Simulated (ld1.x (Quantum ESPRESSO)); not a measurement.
Run report: Cd, pseudopotential generation

Cadmium (Cd, Z = 48), core [Ar] 3d10, reference valence 4s2 4p6 4d10 5s2 5p0, valence charge 20. Level asked for: PAW potential, PBE, scalar-relativistic, made with ld1.x (Quantum ESPRESSO) 7.5.

### Input
```
 &input
   title='Cd', zed=48., rel=1, dft='PBE', iswitch=3,
   config='[Kr] 4d10 5s2 5p0',
   nld=3, rlderiv=2.15, eminld=-10.0, emaxld=5.0, deld=0.04
 /
 &inputp
   pseudotype=3, lpaw=.true., tm=.true., lloc=-2, rcloc=1.10,
   nlcc=.true., new_core_ps=.true., rcore=1.05,
   which_augfun='PSQ', rmatch_augfun_nc=.true.,
   file_pseudopw='Cd.UPF', file_wfcaegen='ae.wfc', file_wfcncgen='nc.wfc', file_beta='beta', file_chi='chi', file_wfcusgen='us.wfc'
 /
6
4S  1  0   2.00   0.00  1.25  1.45  0.0
5S  2  0   2.00   0.00  1.25  1.45  0.0
4P  2  1   6.00   0.00  1.30  1.45  0.0
5P  3  1   0.00   0.00  1.30  1.45  0.0
4D  3  2  10.00   0.00  1.80  1.95  0.0
4D  3  2   0.00  -0.40  1.80  1.95  0.0
 &test
   configts(1)='4s2 4p6 4d10 5s2 5p0'
 /
```

Run as:
```bash
ld1.x < Cd.in > Cd.out
```

### Log
```
     Program LD1 v.7.5
     --------------------------- All-electron run ----------------------------

     Cd
     scalar relativistic calculation

     atomic number is 48.00
     dft =PBE   lsd =0 sic =0 latt =0  beta=0.20 tr2=1.0E-14
     Exchange-correlation= PBE
                           (   1   4   3   4   0   0   0)
     mesh =1239 r(mesh) =  99.86297 a.u. xmin = -7.00 dx = 0.01250
     1 Ry =  13.60569312 eV, c = 137.03599908

     n l     nl                  e(Ry)          e(Ha)          e(eV)
     1 0     1S 1( 2.00)     -1949.6083      -974.8042    -26525.7728
     2 0     2S 1( 2.00)      -289.4416      -144.7208     -3938.0529
     2 1     2P 1( 6.00)      -259.7080      -129.8540     -3533.5072
     3 0     3S 1( 2.00)       -53.9458       -26.9729      -733.9697
     3 1     3P 1( 6.00)       -44.1926       -22.0963      -601.2706
     4 0     4S 1( 2.00)        -7.7848        -3.8924      -105.9175
     4 1     4P 1( 6.00)        -4.9220        -2.4610       -66.9671
     3 2     3D 1(10.00)       -28.9318       -14.4659      -393.6377
     4 2     4D 1(10.00)        -0.8624        -0.4312       -11.7329
     5 0     5S 1( 2.00)        -0.4159        -0.2080        -5.6592
     5 1     5P 1( 0.00)        -0.0870        -0.0435        -1.1835

     final scf error:  7.0E-15 reached in  26 iterations

     Etot =  -11189.313619 Ry,   -5594.656809 Ha, -152238.367353 eV

     Ekin =   11643.488319 Ry,    5821.744159 Ha,  158417.728944 eV
     Encl =  -27054.241347 Ry,  -13527.120673 Ha, -368091.705440 eV
     Eh   =    4530.042769 Ry,    2265.021385 Ha,   61634.371750 eV
     Exc  =    -308.603360 Ry,    -154.301680 Ha,   -4198.762607 eV

     normalization and overlap integrals

     s(1S/1S) =  1.000000  <r> =   0.0304  <r2> =    0.0012  r(max) =   0.0196
     s(2S/2S) =  1.000000  <r> =   0.1317  <r2> =    0.0204  r(max) =   0.1112
     s(2P/2P) =  1.000000  <r> =   0.1149  <r2> =    0.0161  r(max) =   0.0888
     s(3S/3S) =  1.000000  <r> =   0.3583  <r2> =    0.1468  r(max) =   0.3259
     s(3P/3P) =  1.000000  <r> =   0.3571  <r2> =    0.1480  r(max) =   0.3178
     s(4S/4S) =  1.000000  <r> =   0.8791  <r2> =    0.8757  r(max) =   0.7916
     s(4P/4P) =  1.000000  <r> =   0.9602  <r2> =    1.0567  r(max) =   0.8427
     s(3D/3D) =  1.000000  <r> =   0.3347  <r2> =    0.1333  r(max) =   0.2668
     s(4D/4D) =  1.000000  <r> =   1.2895  <r2> =    2.0329  r(max) =   0.9790
     s(5S/5S) =  1.000000  <r> =   2.8995  <r2> =    9.7602  r(max) =   2.3486
     s(5P/5P) =  1.000000  <r> =   4.5624  <r2> =   25.1869  r(max) =   3.3328

     ------------------------ End of All-electron run ------------------------

     --------------------- Generating PAW atomic setup --------------------

      Generating local potential from pseudized AE potential:
      Matching radius rcloc =   1.1000
      Enforcing V''(0)=0 (lloc=-2)

      Local pseudo, rcloc= 1.109 Estimated cut-off energy=    25.84 Ry

      Computing core charge for nlcc:

       r > 1.06 : true rho core
      Core charge pseudized with two Bessel functions
      Integrated core pseudo-charge :   0.94
      Wfc-us  4S rcutus= 1.461  Estimated cut-off energy=    26.04 Ry
      Wfc-us  5S rcutus= 1.461  Estimated cut-off energy=    52.59 Ry
      Wfc-us  4P rcutus= 1.461  Estimated cut-off energy=    39.73 Ry
      Wfc-us  5P rcutus= 1.461  Estimated cut-off energy=    72.21 Ry
      Wfc-us  4D rcutus= 1.972  Estimated cut-off energy=    30.53 Ry
      Wfc-us  4D rcutus= 1.972  Estimated cut-off energy=    36.94 Ry

     Required augmentation: PSQ   radius:    1.950000

     Q pseudized with Bessel functions
     Expected ecutrho=     192.1508 due to l1=  1   l2=  2

 %%%%%%%%%%%%%%%%%%%%%%%%%%%%%%%%%%%%%%%%%%%%%%%%%%%%%%%%%%%%%%%%%%%%%%%%%%%%%%
     Error in routine new_paw_hamiltonian (1):
     negative rho
 %%%%%%%%%%%%%%%%%%%%%%%%%%%%%%%%%%%%%%%%%%%%%%%%%%%%%%%%%%%%%%%%%%%%%%%%%%%%%%

     stopping ...
```

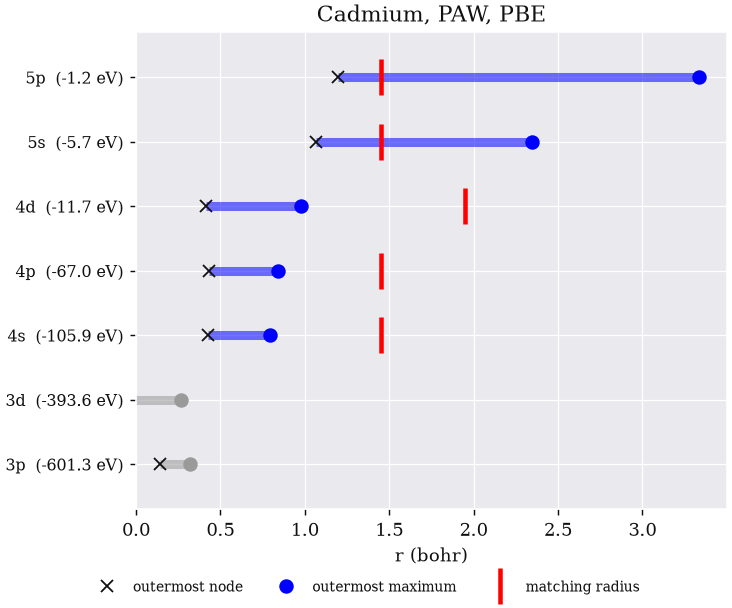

Fig. 1: Outer shells of the all-electron reference atom: each bar runs from the outermost node (or the nucleus) to the outermost maximum of u(r); the tick is the radius chosen for the pseudo-wave. Shells without a tick have no pseudo-wave of their own. Levels, nodes and maxima are from ld1.x, scalar-relativistic.

- Radii against the shells: 4s: 1.45 bohr, outside the maximum; 4p: 1.45 bohr, outside the maximum; 4d: 1.95 bohr, outside the maximum; 5s: 1.45 bohr, between node and maximum; 5p: 1.45 bohr, between node and maximum.

### Outcome

```tsv
quantity	value
outcome	ended with an error
hardware	1 CPU thread, shared host
```

### What went wrong

The generator stopped with the message “new_paw_hamiltonian: negative rho”. In words: the spherical valence density built from the smooth waves and the augmentation charge turned negative at some radius.

Timing: the calculation behind this lasted 0.18 s of wall time on one thread (processor not recorded).
